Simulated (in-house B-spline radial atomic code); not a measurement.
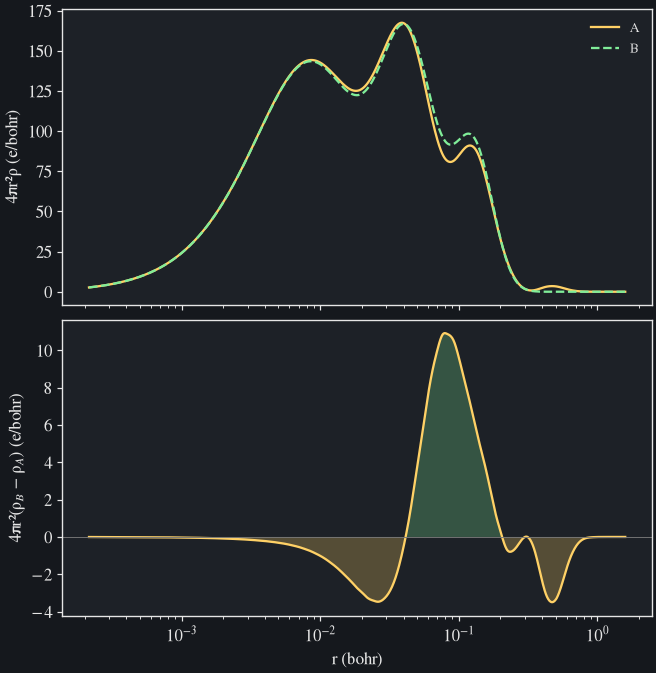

The neptunium ion Np⁷²⁺ was computed in two configurations: [Ar] 3d2 5p1 (open shells shared over both j by 2j + 1); [Ne] 3s2 3p5 3d4 (open shells shared over both j by 2j + 1). Method: Dirac-Hartree-Fock, average of configuration, Fermi nucleus, basis-set limit; computed with an in-house B-spline radial code.

The plot shows both radial densities and the radial density of run B less that of run A; on the logarithmic r axis, areas aren't charges.

> Assign A and B and describe the change of the density.

A is [Ar] 3d2 5p1 (open shells shared over both j by 2j + 1); B is [Ne] 3s2 3p5 3d4 (open shells shared over both j by 2j + 1). B holds 0.92 electrons more than A where the difference is positive (most at r = 0.080 bohr) and 0.92 electrons fewer where it is negative (most at r = 0.47 bohr), with no net change. The energy of B less that of A is −4809 eV.

Timing: of two timed runs behind this, the shorter took 0.61 s of wall time and the longer 0.69 s, on one thread (processor not recorded).
